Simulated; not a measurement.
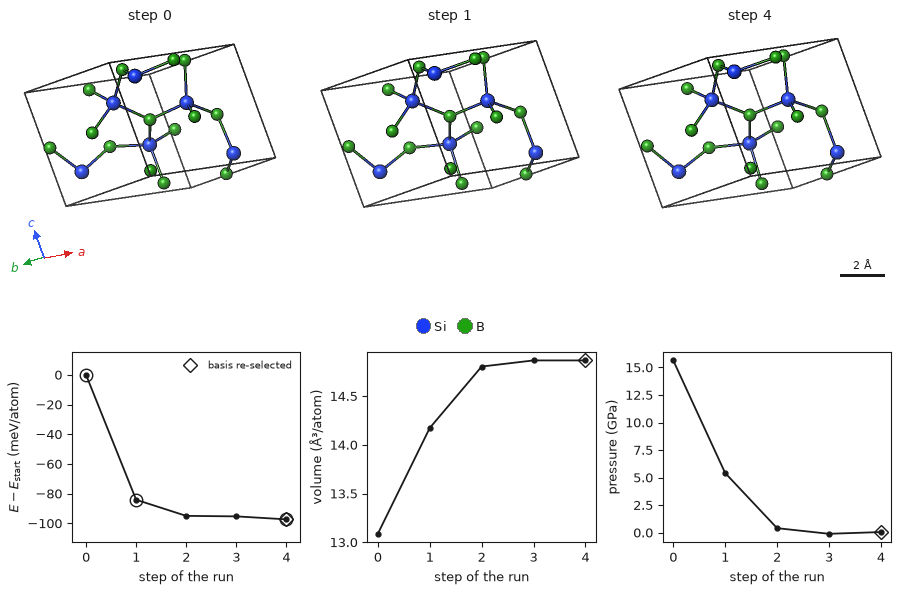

Frames of a relaxation of a crystal of Si₃B₄ (a generated structure, set up in I-43d) (coarse preliminary run), marked on the history of the run. A ball-and-stick model of the cell of the calculation, seen from a free direction.

These are results of DFT PBE, scalar-relativistic, plane waves, PAW, not measurements.

Input file:
```yaml
crystal:
  lattice:
    - [-3.57801753, 3.57801753, 3.57801753]
    - [3.57801753, -3.57801753, 3.57801753]
    - [3.57801753, 3.57801753, -3.57801753]
  atoms:
    - { symbol: Si, position: [0.25, 0.125, 0.875] }
    - { symbol: Si, position: [0.875, 0.25, 0.125] }
    - { symbol: Si, position: [0.75, 0.375, 0.625] }
    - { symbol: Si, position: [0.625, 0.75, 0.375] }
    - { symbol: Si, position: [0.125, 0.875, 0.25] }
    - { symbol: Si, position: [0.375, 0.625, 0.75] }
    - { symbol: B, position: [0.55519998, 0.55519998, 0.55519998] }
    - { symbol: B, position: [0.44480002, 0.5, 0.0] }
    - { symbol: B, position: [0.5, 0.0, 0.94480002] }
    - { symbol: B, position: [0.0, 0.44480002, 0.5] }
    - { symbol: B, position: [0.94480002, 0.5, 0.0] }
    - { symbol: B, position: [0.05519998, 0.05519998, 0.05519998] }
    - { symbol: B, position: [0.0, 0.94480002, 0.5] }
    - { symbol: B, position: [0.5, 0.0, 0.44480002] }
basis:
  ecutwfc: 420
kpoints:
  mp_grid: { grid: [4, 4, 4] }
hamiltonian:
  xc: pbe
scf:
  occupations: { method: gaussian, width: 0.1 }
  lower_state_search: "off"
output:
  forces: true
  stress: true
  eigenvalues: true
relax:
  adjacent_minimum: "off"
  f_tol: 0.04
  max_steps: 70
  cell: { stress_tol: 0.4 }
```

Run as
```bash
dft run input.yaml --threads 1 --pin off --max-ram 2560MiB --backend cpu --events-out ev --progress --plain --runs-dir out
```

> Describe the path.

The largest moves relative to the cell, 0.13 Å, are those of 8 atoms (B7, B8, B9, B10 and others). B7 goes along [1 1 1]. Si stays in place. Cell: a = b = c 6.197 → 6.466 Å (+4.3 %). Volume +13.6 %. Among the contacts that change: Si1–B12 1.940 → 2.017 Å. Among the angles between lasting bonds that change: B11–Si5–B13 111.5° → 105.8°, B11–Si5–B12 108.5° → 111.3°. The space group stays I-43d (No. 220). The energy falls by 97.3 meV per atom in 3 accepted moves (4 points after the start). The largest force component goes from 0.2 to 0.02 eV/Å. Pressure: 15.64 GPa at the start and 0.06 GPa at the end. The SCF was repeated once at an unchanged geometry on a basis and grid sized afresh for the cell, which shifted the energy by 2.0 meV per atom at most. Energy changes below include the shifts from bases selected anew. From step 0 to 1: B atoms move most (0.11 Å), volume +8.3 %, energy −84.1 meV per atom. From step 1 to 4: B atoms move most (0.02 Å), volume +4.9 %, energy −13.2 meV per atom.

The PBE cell relaxation behind this (14 atoms in its input) took 27 s on one thread of Arm Neoverse V1, with a peak memory of 0.39 GiB. The host was shared, so the time is rough. The program was a development build.
